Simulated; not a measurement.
Run report: GaH2Cl3, geometry relaxation

- system: GaH2Cl3
- method: RKS PBE-D4/def2-SVP

The input holds or restrains some coordinates. It belongs to a series of runs on one base structure; here: pulled along the bonds that form and break, towards end B. Figures and captions count atoms from 1; the log counts them from 0 in places.

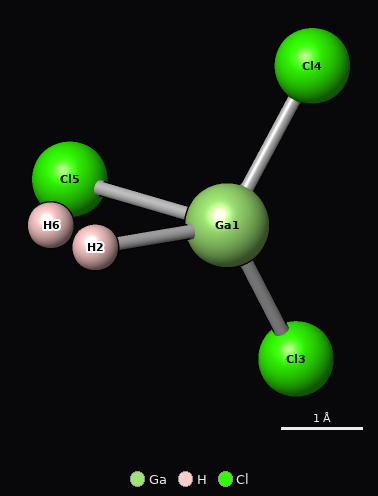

*The input geometry (ball-and-stick view, seen at a tilt; atoms are numbered from 1 in the order of the input). Sticks mark near contacts.*

Bond lengths as drawn: Cl–Ga 2.24 to 2.54 Å and Ga–H 1.92 Å.

Input file:
```yaml
crystal:
  periodic: [false, false, false]
  atoms:
    - { symbol: Ga, position_ang: [0.0, 0.0, 0.0] }
    - { symbol: H, position_ang: [0.0, 0.0, 1.92] }
    - { symbol: Cl, position_ang: [1.9398, 0.0, -1.12] }
    - { symbol: Cl, position_ang: [-1.9398, 0.0, -1.12] }
    - { symbol: Cl, position_ang: [0.1062, -2.4081, 0.8009] }
    - { symbol: H, position_ang: [0.0434, -0.9851, 1.9581] }
basis:
  gaussian: { orbitals: def2-SVP }
hamiltonian:
  xc: pbe
  dispersion: d4
relax:
  f_tol: 0.15
  max_steps: 25
  restrain:
    - { distance: [0, 4], at: 2.24, k: 30.0 }
    - { distance: [5, 1], at: 0.66, k: 30.0 }
    - { distance: [0, 1], at: 2.77, k: 30.0 }
    - { distance: [5, 4], at: 2.57, k: 30.0 }
output:
  orbitals: {}
```

Run as:
```bash
dft run input.yaml --threads 2 --pin off --max-ram 3072MiB --backend cpu --events-out ev --progress --plain --runs-dir out
```

Log:
```
The last accepted step is kept in [file] (removed where the run ends without a failure and the disk answers)
Engine: dft, x86_64-unknown-linux-gnu
Functional definition: PBE
  parameter kappa = 0.804
  parameter beta = 0.06672455060314922
  exchange = pbe_x(kappa = kappa, mu = beta*pi^2/3)
  correlation = pbe_c(beta = beta)
1056 factors; their error is unknown
mean field evaluation 1: about -89936.1245 eV, gradient 3.6e1 eV
mean field evaluation 2: about -89922.8807 eV, gradient 8.1e1 eV
mean field evaluation 4: about -89938.5067 eV, gradient 4.3e0 eV
mean field evaluation 8: about -89938.5634 eV, gradient 1.1e-1 eV
mean field evaluation 16: about -89938.5034 eV, gradient 1.2e-4 eV
mean field -89938.50339527 eV, -3305.1790372689 hartree, gradient 2.4e-5 eV, S^2 0.000000; 0 other end points of the search recorded, 0 dependent functions left out
the calculation of the forces begins
reference -89938.50342990 eV, -3305.1790385416 hartree; 42, 42 occupied and 54, 54 virtual orbitals, 1056 factors
relax step   1: F+E_penalty+E_count = -89938.71067344 eV  Δ(F+E_penalty+E_count) = +0.000e0 eV  max|allowed force component| = 2.126e0 eV/Å  E_restraint = 21.88831538 eV  max|allowed force component, restraints' pulls added| = 2.721e1 eV/Å  Δτ_max = 0.0000 Å  (27 SCF iters, accepted)
  distance Ga 0 - Cl 4 = 2.5400 Å
  distance H 5 - H 1 = 0.9868 Å
  distance Ga 0 - H 1 = 1.9200 Å
  distance H 5 - Cl 4 = 1.8352 Å
these checks for a lower state are left out or cut short: starts, cluster_reference, orbital_swaps, neighbouring_geometries, increment
1056 factors; their error is unknown
mean field -89938.88519439 eV, -3305.1930681277 hartree, gradient 9.6e-6 eV, S^2 0.000000; 0 other end points of the search recorded, 0 dependent functions left out
the calculation of the forces begins
reference -89938.88522917 eV, -3305.1930694062 hartree; 42, 42 occupied and 54, 54 virtual orbitals, 1056 factors
relax step   2: F+E_penalty+E_count = -89939.07601979 eV  Δ(F+E_penalty+E_count) = -3.653e-1 eV  max|allowed force component| = 3.232e0 eV/Å  E_restraint = 7.86349380 eV  max|allowed force component, restraints' pulls added| = 1.500e1 eV/Å  Δτ_max = 0.1949 Å  (36 SCF iters, accepted)
  distance Ga 0 - Cl 4 = 2.4706 Å
  distance H 5 - H 1 = 0.7935 Å
  distance Ga 0 - H 1 = 2.2658 Å
  distance H 5 - Cl 4 = 2.1239 Å
these checks for a lower state are left out or cut short: starts, cluster_reference, orbital_swaps, neighbouring_geometries, increment
1056 factors; their error is unknown
mean field evaluation 32: about -89939.3771 eV, gradient 1.2e-4 eV
mean field -89939.37710262 eV, -3305.2111454220 hartree, gradient 1.7e-5 eV, S^2 0.000000; 0 other end points of the search recorded, 0 dependent functions left out
the calculation of the forces begins
reference -89939.37713730 eV, -3305.2111466965 hartree; 42, 42 occupied and 54, 54 virtual orbitals, 1056 factors
relax step   3: F+E_penalty+E_count = -89939.56652842 eV  Δ(F+E_penalty+E_count) = -4.905e-1 eV  max|allowed force component| = 3.227e0 eV/Å  E_restraint = 1.45041437 eV  max|allowed force component, restraints' pulls added| = 7.118e0 eV/Å  Δτ_max = 0.1949 Å  (32 SCF iters, accepted)
  distance Ga 0 - Cl 4 = 2.3402 Å
  distance H 5 - H 1 = 0.7032 Å
  distance Ga 0 - H 1 = 2.5462 Å
  distance H 5 - Cl 4 = 2.3837 Å
these checks for a lower state are left out or cut short: starts, cluster_reference, orbital_swaps, neighbouring_geometries, increment
1056 factors; their error is unknown
mean field -89939.83758716 eV, -3305.2280679167 hartree, gradient 1.1e-5 eV, S^2 0.000000; 0 other end points of the search recorded, 0 dependent functions left out
the calculation of the forces begins
reference -89939.83762230 eV, -3305.2280692079 hartree; 42, 42 occupied and 54, 54 virtual orbitals, 1056 factors
relax step   4: F+E_penalty+E_count = -89940.02417353 eV  Δ(F+E_penalty+E_count) = -4.576e-1 eV  max|allowed force component| = 3.347e0 eV/Å  E_restraint = 0.03375903 eV  max|allowed force component, restraints' pulls added| = 2.360e0 eV/Å  Δτ_max = 0.1944 Å  (32 SCF iters, accepted)
  distance Ga 0 - Cl 4 = 2.2165 Å
  distance H 5 - H 1 = 0.6953 Å
  distance Ga 0 - H 1 = 2.7586 Å
  distance H 5 - Cl 4 = 2.5522 Å
these checks for a lower state are left out or cut short: starts, cluster_reference, orbital_swaps, neighbouring_geometries, increment
1056 factors; their error is unknown
mean field -89940.09966709 eV, -3305.2376991763 hartree, gradient 1.2e-5 eV, S^2 0.000000; 0 other end points of the search recorded, 0 dependent functions left out
the calculation of the forces begins
reference -89940.09970221 eV, -3305.2377004672 hartree; 42, 42 occupied and 54, 54 virtual orbitals, 1056 factors
relax step   5: F+E_penalty+E_count = -89940.28340576 eV  Δ(F+E_penalty+E_count) = -2.592e-1 eV  max|allowed force component| = 2.700e0 eV/Å  E_restraint = 0.05518465 eV  max|allowed force component, restraints' pulls added| = 1.575e0 eV/Å  Δτ_max = 0.1933 Å  (31 SCF iters, accepted)
  distance Ga 0 - Cl 4 = 2.2165 Å
  distance H 5 - H 1 = 0.7069 Å
  distance Ga 0 - H 1 = 2.7937 Å
  distance H 5 - Cl 4 = 2.5893 Å
these checks for a lower state are left out or cut short: starts, cluster_reference, orbital_swaps, neighbouring_geometries, increment
1056 factors; their error is unknown
mean field -89940.17286553 eV, -3305.2403891695 hartree, gradient 2.5e-5 eV, S^2 0.000000; 0 other end points of the search recorded, 0 dependent functions left out
the calculation of the forces begins
reference -89940.17290030 eV, -3305.2403904472 hartree; 42, 42 occupied and 54, 54 virtual orbitals, 1056 factors
relax step   6: F+E_penalty+E_count = -89940.35888259 eV  Δ(F+E_penalty+E_count) = -7.548e-2 eV  max|allowed force component| = 1.997e0 eV/Å  E_restraint = 0.07426555 eV  max|allowed force component, restraints' pulls added| = 3.996e-1 eV/Å  Δτ_max = 0.0872 Å  (26 SCF iters, accepted)
  distance Ga 0 - Cl 4 = 2.2132 Å
  distance H 5 - H 1 = 0.7217 Å
  distance Ga 0 - H 1 = 2.7828 Å
  distance H 5 - Cl 4 = 2.5862 Å
these checks for a lower state are left out or cut short: starts, cluster_reference, orbital_swaps, neighbouring_geometries, increment
1056 factors; their error is unknown
mean field evaluation 64: about -89940.1831 eV, gradient 9.4e-6 eV
mean field -89940.18306586 eV, -3305.2407640247 hartree, gradient 9.4e-6 eV, S^2 0.000000; 0 other end points of the search recorded, 0 dependent functions left out
the calculation of the forces begins
reference -89940.18310056 eV, -3305.2407652999 hartree; 42, 42 occupied and 54, 54 virtual orbitals, 1056 factors
relax step   7: F+E_penalty+E_count = -89940.37017222 eV  Δ(F+E_penalty+E_count) = -1.129e-2 eV  max|allowed force component| = 1.863e0 eV/Å  E_restraint = 0.07680045 eV  max|allowed force component, restraints' pulls added| = 3.750e-2 eV/Å  Δτ_max = 0.0666 Å  (26 SCF iters, accepted)
```

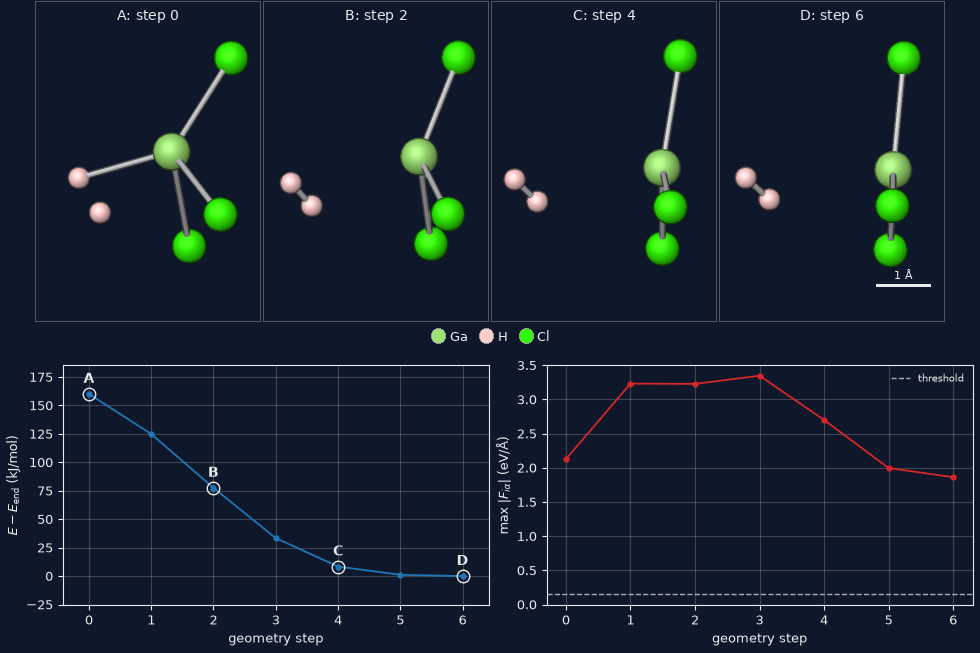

*Frames of the restrained relaxation (ball-and-stick view, seen at a tilt) above the curves, on which the letters mark them (the first geometry is step 0 here and step 1 in the log).*

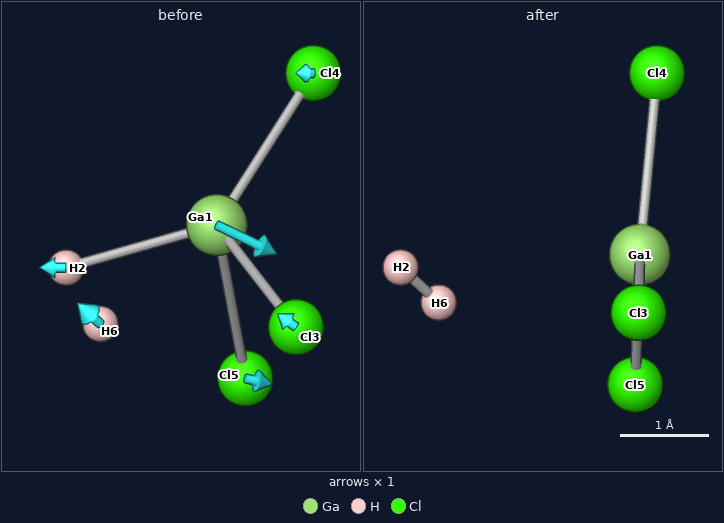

*Before (left) and after (right) the restrained relaxation, at one scale (ball-and-stick view, seen at a tilt). The teal arrows give the displacements, at true length.*

Ga1 moves most after the best rigid fit: 0.83 Å. Largest moves by element: Ga 0.83 Å, H 0.43 Å, Cl 0.35 Å. Distances before and after: Ga1–H2 1.920 → 2.768 Å, Ga1–Cl5 2.540 → 2.211 Å, H2–H6 0.987 → 0.725 Å, Ga1–Cl3 2.240 → 2.137 Å. New bonds form: H2–H6 (0.99 → 0.72 Å). Among the angles that change: Cl3–Ga1–Cl5 97.0° → 119.5°, Cl4–Ga1–Cl5 101.2° → 119.5°. After 6 geometry steps the energy has fallen by 160.1 kJ/mol. The largest force component goes from 2.1 to 1.9 eV/Å. (Atoms are counted from 1 in the order of the input.)

```
  distance Ga 0 - Cl 4 = 2.2109 Å
  distance H 5 - H 1 = 0.7249 Å
  distance Ga 0 - H 1 = 2.7683 Å
  distance H 5 - Cl 4 = 2.5775 Å
1056 factors; their error is unknown
mean field -89940.18306586 eV, -3305.2407640247 hartree, gradient 9.6e-6 eV, S^2 0.000000; 1 other end points of the search recorded, 0 dependent functions left out
the calculation of the forces begins
reference -89940.18310056 eV, -3305.2407652999 hartree; 42, 42 occupied and 54, 54 virtual orbitals, 1056 factors
Total energy: -89940.37020692 eV, -3305.2476413317 hartree
Atom 0 at     0.025039    -0.691820    -0.438048 Å, force     0.012680    -0.771199     0.418418 eV/Å
Atom 1 at     0.022045     0.118496     2.208985 Å, force    -0.010894     1.862809     0.354706 eV/Å
Atom 2 at     1.866098     0.256140    -0.967729 Å, force    -0.000979    -0.000613     0.005423 eV/Å
Atom 3 at    -1.851057     0.188392    -0.962492 Å, force     0.003528    -0.001851     0.006055 eV/Å
Atom 4 at     0.062394    -2.673960     0.540716 Å, force    -0.012536     0.597791    -0.522676 eV/Å
Atom 5 at     0.025081    -0.590447     2.057569 Å, force     0.008200    -1.686937    -0.261926 eV/Å
Dipole moment:    -0.001249     0.091113     0.066767 e Å
```

Trajectory as extended XYZ (Å, eV, eV/Å), 7 frames, from step=1 to step=7:
```
6
Properties=species:S:1:pos:R:3:forces:R:3 step=1 energy=-89938.71067
Ga    0.0000    0.0000    0.0000    0.0887  -2.1258  -0.5917
H     0.0000    0.0000    1.9200    0.0114  -0.0944  -0.1877
Cl    1.9398    0.0000   -1.1200   -0.9349   0.4795   0.7112
Cl   -1.9398    0.0000   -1.1200    0.9521   0.4048   0.7589
Cl    0.1062   -2.4081    0.8009   -0.1057   1.0039   0.2797
H     0.0434   -0.9851    1.9581   -0.0117   0.3320  -0.9704
6
Properties=species:S:1:pos:R:3:forces:R:3 step=2 energy=-89939.07602
Ga    0.0040   -0.1104   -0.1522    0.0693  -3.2318  -0.1277
H     0.0015   -0.0318    2.1123   -0.0329   0.7998   0.2106
Cl    1.9406    0.0047   -1.1208   -0.2971   0.6482   0.3062
Cl   -1.9393    0.0037   -1.1197    0.3875   0.5525   0.4045
Cl    0.1067   -2.4375    0.6713   -0.1309   1.2722  -0.5842
H     0.0362   -0.8219    2.0482    0.0041  -0.0409  -0.2094
6
Properties=species:S:1:pos:R:3:forces:R:3 step=3 energy=-89939.56653
Ga    0.0079   -0.2585   -0.2788    0.0018  -2.9243   0.0984
H     0.0008   -0.0126    2.2555   -0.1416   3.2274   0.6082
Cl    1.9438    0.0202   -1.1201    0.1425   0.6715   0.0298
Cl   -1.9397    0.0169   -1.1162    0.0156   0.5487   0.1560
Cl    0.1053   -2.4501    0.5361   -0.1401   1.2056  -0.5010
H     0.0314   -0.7090    2.1625    0.1219  -2.7290  -0.3914
6
Properties=species:S:1:pos:R:3:forces:R:3 step=4 energy=-89940.02417
Ga    0.0111   -0.4288   -0.3725    0.0705  -1.6044  -0.1714
H    -0.0007    0.0362    2.3465   -0.1465   3.3473   0.6118
Cl    1.9561    0.0727   -1.1219   -0.1403   0.4488   0.0990
Cl   -1.9434    0.0574   -1.1096    0.1741   0.3642   0.1555
Cl    0.0970   -2.4811    0.4602   -0.0941   0.5131  -0.1934
H     0.0295   -0.6496    2.2363    0.1362  -3.0690  -0.5015
6
Properties=species:S:1:pos:R:3:forces:R:3 step=5 energy=-89940.28341
Ga    0.0254   -0.6181   -0.4089    0.0952  -0.7796  -0.0384
H    -0.0024    0.0804    2.2959   -0.1153   2.7001   0.5400
Cl    1.9105    0.2161   -1.0806   -0.4313  -0.0707   0.2235
Cl   -1.8853    0.1661   -1.0475    0.3634  -0.0395   0.1959
Cl    0.0730   -2.6265    0.5276   -0.0235   0.6903  -0.4500
H     0.0283   -0.6111    2.1525    0.1114  -2.5005  -0.4711
6
Properties=species:S:1:pos:R:3:forces:R:3 step=6 energy=-89940.35888
Ga    0.0321   -0.6820   -0.4368    0.0387  -0.7469   0.3340
H     0.0466    0.1070    2.2317    0.1926   1.9973   0.3665
Cl    1.8735    0.2528   -1.0159   -0.0987  -0.0402   0.0630
Cl   -1.8496    0.1912   -0.9750    0.0811  -0.0331   0.0473
Cl    0.0791   -2.6656    0.5436   -0.0247   0.6365  -0.5267
H    -0.0321   -0.5965    2.0913   -0.1889  -1.8137  -0.2840
6
Properties=species:S:1:pos:R:3:forces:R:3 step=7 energy=-89940.37017
Ga    0.0250   -0.6918   -0.4380    0.0127  -0.7712   0.4184
H     0.0220    0.1185    2.2090   -0.0109   1.8628   0.3547
Cl    1.8661    0.2561   -0.9677   -0.0010  -0.0006   0.0054
Cl   -1.8511    0.1884   -0.9625    0.0035  -0.0019   0.0061
Cl    0.0624   -2.6740    0.5407   -0.0125   0.5978  -0.5227
H     0.0251   -0.5904    2.0576    0.0082  -1.6869  -0.2619
```

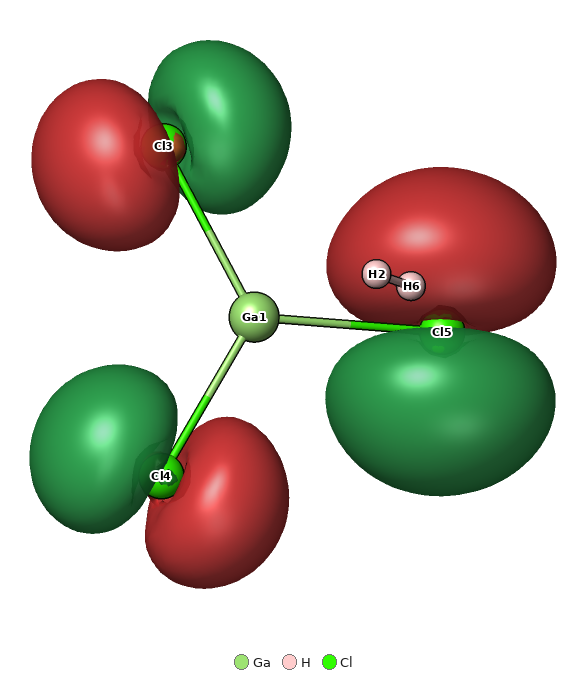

*One frontier orbital at ±0.08 Å⁻³ᐟ² (green and red are the two phases), seen at a tilt.*

The HOMO, at −7.73 eV.

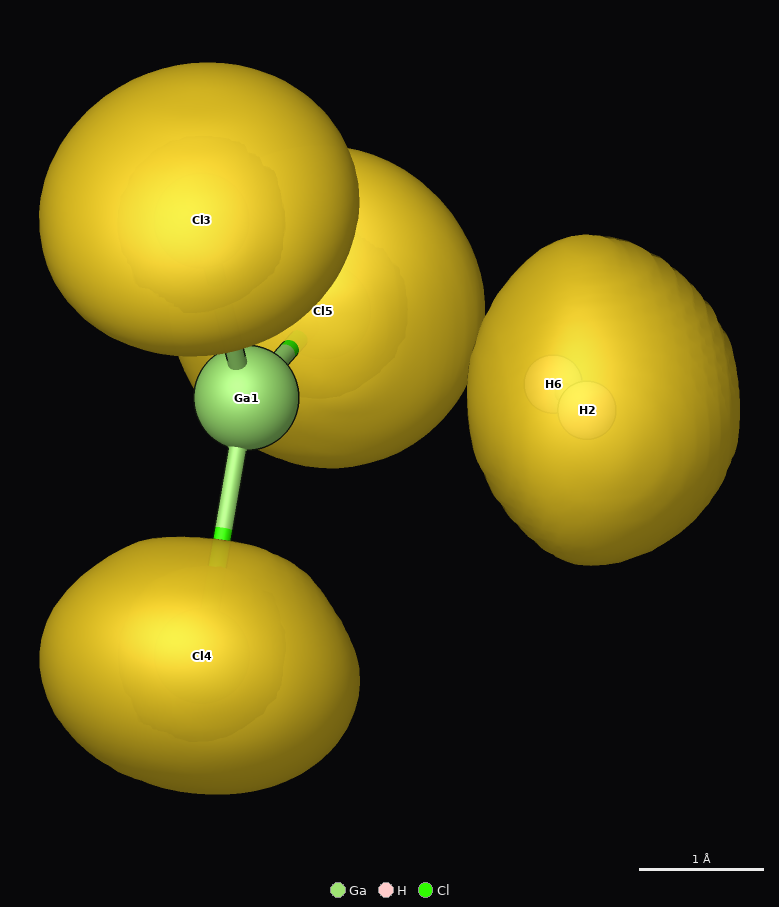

*Isosurface of the electron localisation function at 0.75 (yellow), seen at a tilt. Core shells and regions of very low density are left out.*

Values along the shortest contacts: Ga–Cl (2.14 Å): the ELF peaks at about 0.80 in the valence shell of Cl, 0.8 Å from its nucleus, and is about 0.55 at the midpoint.

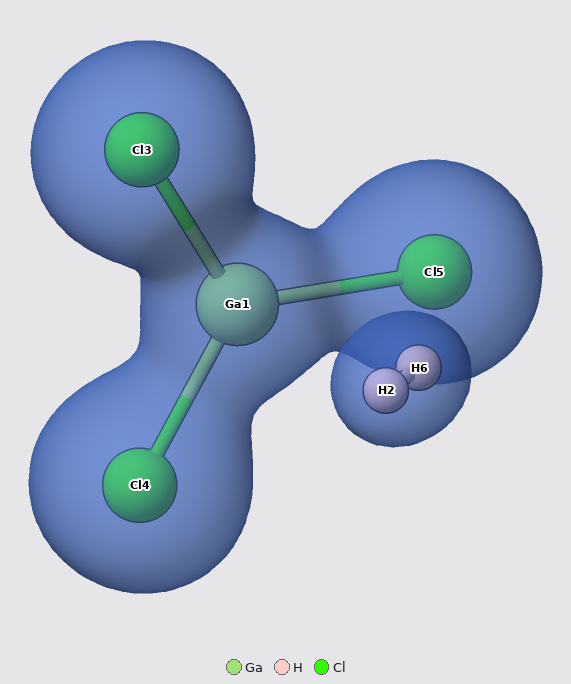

*Isosurface of the total electron density at 0.3 e/Å³ (blue), seen at a tilt.*

At this value the surface falls into two separate pieces. It is pinched off along the Ga···H (2.50 Å) contacts. On the grid the lowest density along these lines, outside the cores, is 0.1 e/Å³ (Ga···H, 2.50 Å), 0.64 e/Å³ (Ga–Cl, 2.14 Å), 1.8 e/Å³ (H–H, 0.72 Å) and 0.56 e/Å³ (Ga–Cl, 2.21 Å).

Results in brief:

| quantity | value |
| --- | --- |
| outcome | converged under the restraints of the input |
| total energy | −89940.3702 eV |
| mean-field energy | −89940.1831 eV |
| largest force (length of the vector) at the end, held atoms and coordinates included | 1.896 eV/Å |
| hardware | 2 threads of Intel Xeon @ 2.50GHz (Skylake/Cascade Lake), 32 GiB of memory available, shared host |
| wall time | 13 s (CPU time 24 s) |
| peak memory | 0.17 GiB |
